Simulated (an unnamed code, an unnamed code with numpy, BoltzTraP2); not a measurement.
## Sr2TeO (invented, alpha-NaFeO2 type): Seebeck coefficient, 300 K against p-type doping, fitted and tested on a withheld row

System: Sr2TeO (invented, alpha-NaFeO2 type), 1 O, 1 Te and 2 Sr in the cell, space group R-3m. Cell as run: a = 7.377, b = 7.377, c = 7.377 Å, angles 32.1, 32.1, 32.1°, 4 atoms. From the study “Carriers in Sr2TeO (invented, alpha-NaFeO2 type)”.

Method: DFT PBEsol, scalar-relativistic, plane waves, PAW (unnamed code). Settings shared by all rows: cutoff 420 eV. Semilocal functionals usually give gaps that are too small, and light masses that are too light along with them. Spin–orbit coupling is left out, which can shift and split bands of the heavier elements. The structure was built on a prototype and is not known to exist; its stability against other structures was not tested.

Boltzmann transport in rigid bands with a constant relaxation time, without phonon drag. Mean of the diagonal.

Computed values, one withheld:

| p-type doping (cm⁻³) | Seebeck coefficient, 300 K (μV/K) |
| --- | --- |
| 1.000e17 | 719.2 |
| 1.000e18 | 521.0 |
| 3.000e18 | 426.8 |
| 1.000e19 | ? |
| 3.000e19 | 234.9 |
| 1.000e20 | 146.0 |
| 3.000e20 | 81.9 |
| 1.000e21 | 29.2 |

Q: Fit the rows given and predict the Seebeck coefficient, 300 K at p-type doping = 1.000e19 cm⁻³.

**Law.** For a non-degenerate semiconductor the Seebeck coefficient moves by (k/e) ln 10 = 198 μV/K for each decade of carriers, a straight line in log10 n. Only rows with |S| over 200 μV/K (a picked bound, near the onset of degeneracy) and past any maximum of |S| are used. In symbols, S = c0 + c1 log10 n, with Seebeck coefficient, 300 K in μV/K.

**Fit.** Least squares on 4 rows: the means are 18.2385 for log10 n and 475.475 for the value; the sums about the means are Sxx = 3.18153 and Sxy = -622.272. So c1 = Sxy/Sxx = -195.589 and c0 = 475.475 − c1 × 18.2385 = 4042.73.

| p-type doping (cm⁻³) | log10 n | computed | fit | computed − fit |
| --- | --- | --- | --- | --- |
| 1.000e17 | 17 | 719.2 | 717.72 | 1.48 |
| 1.000e18 | 18 | 521.0 | 522.13 | -1.13 |
| 3.000e18 | 18.477 | 426.8 | 428.83 | -2.03 |
| 3.000e19 | 19.477 | 234.9 | 233.24 | 1.66 |

The slope is -196 μV/K a decade, 99 % of the non-degenerate 198.

**Prediction.** At p-type doping = 1.000e19 cm⁻³, log10 n = 19, so the law predicts 326.54 μV/K. The computed value is 324.8 μV/K, 1.74 below the prediction (0.5 % of it). The row lies between fitted rows, so this is an interpolation. The miss is about equal to the rms residual of the fit, 1.61.

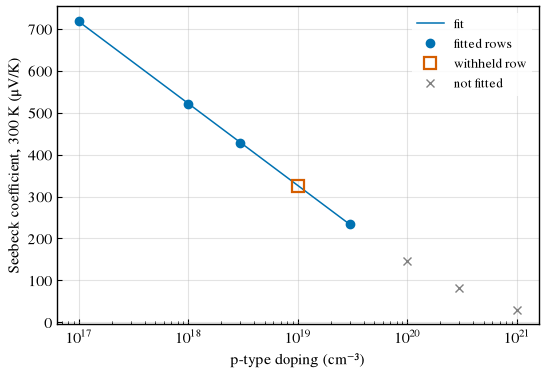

The rows, the fitted law and the withheld row.

Measured cost of this study's runs, whether or not they are used above (unnamed code, PBEsol, Sr2TeO, 4 atoms, cutoff 420 eV), all on 2 threads of Intel Xeon Platinum 8488C (Sapphire Rapids), shared host:

| run | k-mesh | dense mesh | runs | wall time |
| --- | --- | --- | --- | --- |
| SCF | 6×6×6 | – | 1 | 3 s |
| cell relaxation | 6×6×6 | – | 1 | 12 s |
| cell relaxation | 9×9×9 | – | 2 | 22 to 26 s each |
| SCF, dense-mesh levels and bands, from a saved state | 9×9×9 | 18×18×18 | 1 | 26 s |
| SCF and states at listed k-points, from a saved state | 9×9×9 | – | 1 | 10 s |

[Hosts, paths, dates, database ids (printed as entryN), source tags and the programs' standing remarks are cut or masked in the printed files.]
